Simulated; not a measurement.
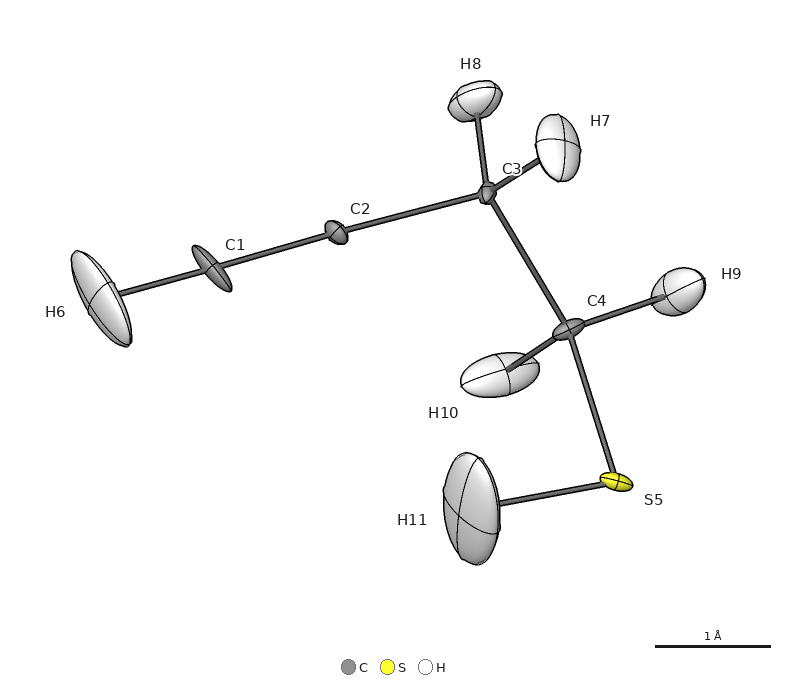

Displacement ellipsoids at the 50 % level, from the internal vibrations of the free molecule (harmonic, no overall translation or rotation; no half-axis is drawn under 0.075 Å). Vibrations computed with RKS PBE0-D4/def2-TZVP. Temperature: 400 K.

Give the displacement parameters, one line for each set of equivalent atoms.

```
atom  U_eq (Å²)   rms amplitudes (Å)
  C1     0.0112  0.028, 0.066, 0.168
  C2     0.0046  0.053, 0.068, 0.080
  C3     0.0038  0.041, 0.053, 0.084
  C4     0.0045  0.039, 0.050, 0.097
  S5     0.0035  0.015, 0.028, 0.097
  H6     0.0491  0.079, 0.208, 0.313
  H7     0.0248  0.085, 0.138, 0.220
  H8     0.0209  0.099, 0.127, 0.192
  H9     0.0258  0.094, 0.124, 0.230
 H10     0.0291  0.087, 0.124, 0.254
 H11     0.0756  0.095, 0.227, 0.408
```

Timing: the PBE0-D4/def2-TZVP vibrational analysis behind this (11 atoms in its input) took 2.4 min of wall time on 4 threads (processor not recorded). The program was a development build.
